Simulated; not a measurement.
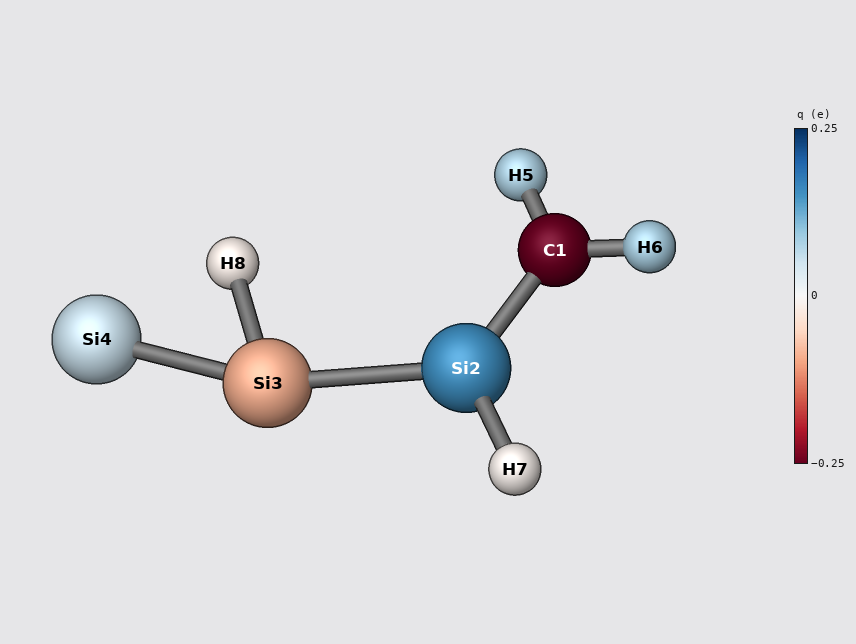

Atoms are coloured by their Mulliken charges. The computed structure is the end point of a PBE-D4/def2-SVP optimisation. No frequency run is at hand to confirm it as a minimum. Level of theory: RKS PBE-D4/def2-SVP.

Question: Which atom carries the highest charge (most positive or least negative)?

Answer: Si2 (0.15 e).

Question: And the lowest?

Answer: C1 (−0.25 e).

List the Mulliken charges.

```csv
atom,value (e)
C1,−0.25
Si2,0.15
Si3,−0.09
Si4,0.05
H5,0.08
H6,0.08
H7,−0.01
H8,−0.01
```

Mulliken values depend strongly on the basis set and can even reverse the polarity of a bond.

Run time: a run of the calculation behind this (8 atoms in its input) needed 16 s (wall time) on 2 threads of Intel Xeon Platinum 8259CL. The host was shared, so the time is rough. The program was a development build.
